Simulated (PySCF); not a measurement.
## GeSiNH4Cl3: geometry relaxation

The run: geometry relaxation of GeSiNH4Cl3, SMILES Cl[Si](Cl)(Cl)[NH][GeH3]. Method and program: PBE0-D3(BJ)/def2-SVP geometry optimisation, gas phase (PySCF 2.14.0).

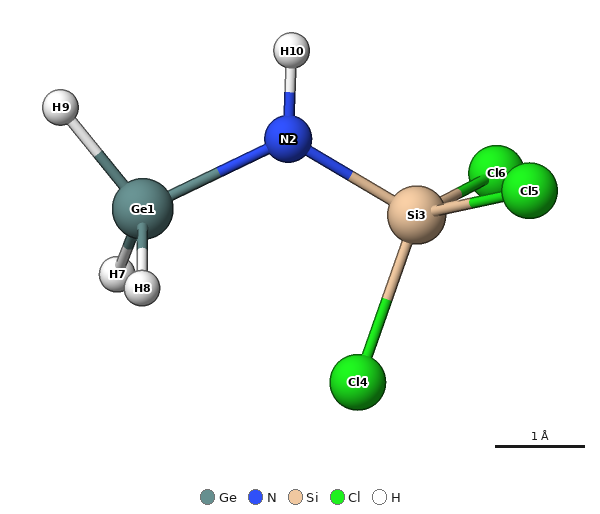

*The structure as given in the input (ball-and-stick view, seen at a tilt; atoms are numbered from 1 in the order of the input). Sticks mark near contacts.*

### Input file
```
{"job": {"xc": "PBE0", "basis": "def2-SVP", "d3": "d3bj", "grid": 2, "kind": "geom"}, "charge": 0, "multiplicity": 1}
Ge    -1.603214     0.052023    -0.221037
N      0.137053    -0.422839    -0.579469
Si     1.474692     0.066819     0.368808
Cl     0.568951     1.178818     1.785008
Cl     2.782288     1.174172    -0.682440
Cl     2.434120    -1.495752     1.193202
H     -1.987187    -0.479044     1.119626
H     -1.726280     1.538022    -0.287177
H     -2.383473    -0.607641    -1.313082
H      0.303051    -1.004578    -1.383437
```

The first line tells a small driver script what to run in PySCF; the rest is the geometry in Å.

Run as:
```bash
OMP_NUM_THREADS=1 python <driver script> task.json out
```

### Output
```
step   0  E = -3802.72572226  max force = 0.026708
step   1  E = -3802.73232049  max force = 0.004372
step   2  E = -3802.73268231  max force = 0.002239
step   3  E = -3802.73271413  max force = 0.001160
step   4  E = -3802.73272353  max force = 0.000176
optimisation converged
```

### Trajectory as extended XYZ (Å, eV, eV/Å), 5 frames, from step=0 to step=4
```
10
Properties=species:S:1:pos:R:3:forces:R:3 step=0 energy=-103477.43756
Ge   -1.6032    0.0520   -0.2210    0.3302  -0.1974  -0.2348
N     0.1371   -0.4228   -0.5795    0.7909   0.1813   0.4020
Si    1.4747    0.0668    0.3688   -1.3734  -0.4561  -0.9061
Cl    0.5689    1.1788    1.7850    0.0254   0.6527   0.9434
Cl    2.7823    1.1742   -0.6824    0.6661   0.4289  -0.3247
Cl    2.4341   -1.4957    1.1932    0.5342  -0.5490   0.3709
H    -1.9872   -0.4790    1.1196   -0.3138  -0.2695   0.7300
H    -1.7263    1.5380   -0.2872   -0.1732   0.8138  -0.0287
H    -2.3835   -0.6076   -1.3131   -0.4957  -0.3528  -0.5942
H     0.3030   -1.0046   -1.3834    0.0093  -0.2518  -0.3579
10
Properties=species:S:1:pos:R:3:forces:R:3 step=1 energy=-103477.61710
Ge   -1.6550    0.0180   -0.2788   -0.0227   0.0535   0.0727
N     0.1421   -0.4067   -0.5567   -0.1348   0.0779   0.0852
Si    1.4617    0.0827    0.3875    0.2009   0.0573   0.1210
Cl    0.7373    1.2549    1.9254    0.0428  -0.1556  -0.2248
Cl    2.8537    1.1809   -0.6668   -0.1659  -0.1135   0.0787
Cl    2.5050   -1.4920    1.2164   -0.1373   0.1335  -0.0979
H    -2.1023   -0.5161    1.0999    0.0342   0.0335  -0.1518
H    -1.8360    1.5507   -0.3403    0.0087  -0.1580  -0.0182
H    -2.4303   -0.6782   -1.4213    0.1322   0.0548   0.1040
H     0.3243   -0.9943   -1.3662    0.0418   0.0166   0.0311
10
Properties=species:S:1:pos:R:3:forces:R:3 step=2 energy=-103477.62695
Ge   -1.6612    0.0214   -0.2753    0.0512   0.0210   0.0447
N     0.1362   -0.3866   -0.5312   -0.0671  -0.0157  -0.0429
Si    1.4710    0.0854    0.3930    0.1036   0.0653   0.1151
Cl    0.7652    1.2588    1.9272    0.0157  -0.0505  -0.0747
Cl    2.8508    1.1658   -0.6828   -0.0631  -0.0522   0.0341
Cl    2.4948   -1.5038    1.2022   -0.0495   0.0563  -0.0418
H    -2.1276   -0.5203    1.0835   -0.0057  -0.0053   0.0009
H    -1.8643    1.5413   -0.3491   -0.0034   0.0037  -0.0063
H    -2.3862   -0.6881   -1.4290    0.0030  -0.0099  -0.0137
H     0.3220   -0.9739   -1.3393    0.0153  -0.0127  -0.0155
10
Properties=species:S:1:pos:R:3:forces:R:3 step=3 energy=-103477.62781
Ge   -1.6518    0.0238   -0.2702   -0.0014  -0.0130  -0.0132
N     0.1389   -0.3922   -0.5405   -0.0134  -0.0043  -0.0193
Si    1.4656    0.0859    0.3928    0.0597   0.0036   0.0194
Cl    0.7400    1.2574    1.9136    0.0067   0.0004  -0.0016
Cl    2.8450    1.1647   -0.6779   -0.0060  -0.0075   0.0084
Cl    2.4831   -1.5000    1.2073   -0.0053   0.0107   0.0002
H    -2.1141   -0.5202    1.0881   -0.0090  -0.0061   0.0154
H    -1.8517    1.5434   -0.3429   -0.0048   0.0178  -0.0026
H    -2.3805   -0.6832   -1.4225   -0.0224  -0.0097  -0.0179
H     0.3261   -0.9797   -1.3488   -0.0040   0.0080   0.0111
10
Properties=species:S:1:pos:R:3:forces:R:3 step=4 energy=-103477.62807
Ge   -1.6557    0.0224   -0.2730    0.0081  -0.0090  -0.0055
N     0.1384   -0.3878   -0.5356   -0.0024   0.0039  -0.0059
Si    1.4696    0.0873    0.3957    0.0004  -0.0002   0.0031
Cl    0.7521    1.2618    1.9173   -0.0011   0.0032   0.0019
Cl    2.8496    1.1604   -0.6786    0.0013  -0.0011  -0.0009
Cl    2.4836   -1.5010    1.2081   -0.0003  -0.0010   0.0042
H    -2.1229   -0.5234    1.0841   -0.0020   0.0005   0.0019
H    -1.8610    1.5422   -0.3465   -0.0006   0.0022  -0.0007
H    -2.3798   -0.6868   -1.4288   -0.0035   0.0010   0.0010
H     0.3267   -0.9751   -1.3435    0.0001   0.0005   0.0009
```

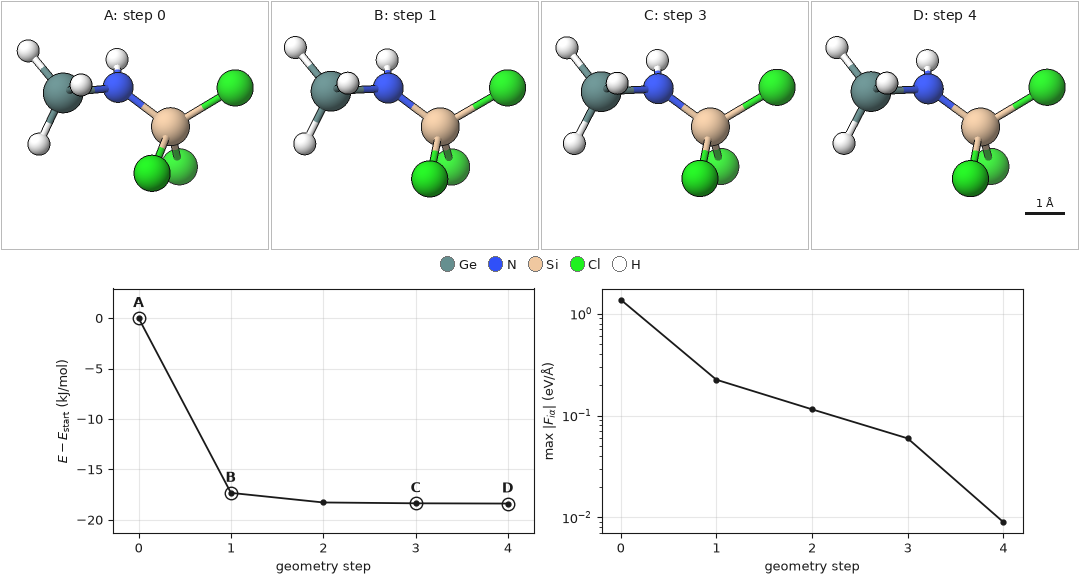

*Frames of the relaxation (ball-and-stick view, seen at a tilt) above the curves, on which the letters mark them (steps are counted from 0).*

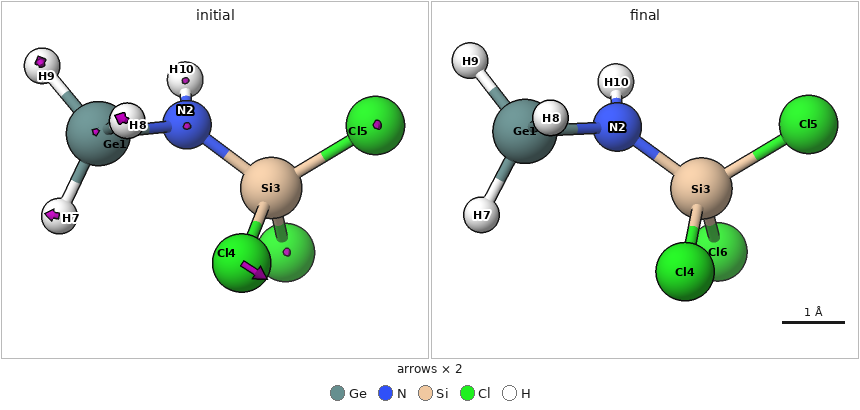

*Before (left) and after (right) the relaxation, at one scale (ball-and-stick view, seen at a tilt). The pink arrows give the displacements, magnified 2 times.*

After 4 geometry steps the energy has fallen by 18.4 kJ/mol. The largest force component goes from 1.4 to 0.009 eV/Å. The atom that moves furthest after the best rigid fit is Cl4 (0.26 Å). Largest moves by element: Cl 0.26 Å, H 0.13 Å, Ge 0.07 Å, N 0.06 Å, Si 0.01 Å. Among the contacts that change: Ge1–H7 1.492 → 1.536 Å, Ge1–H9 1.495 → 1.537 Å, Si3–Cl5 2.010 → 2.052 Å, Si3–Cl4 2.016 → 2.052 Å. Among the angles that change: N2–Si3–Cl4 101.3° → 107.1°, Ge1–N2–Si3 123.9° → 128.3°, Cl5–Si3–Cl6 109.4° → 106.2°. (Atoms are counted from 1 in the order of the input.)

### Results in brief

| quantity | value |
| --- | --- |
| outcome | converged |
| total energy | −3802.732724 hartree |
| dipole moment | 2.54 D |
| point group | Cs |
| hardware | 1 CPU thread, shared host |
| wall time | 58 s |
| peak memory | 0.69 GiB |

Hardware: one thread of Arm Neoverse V2. The machine was shared with other jobs.
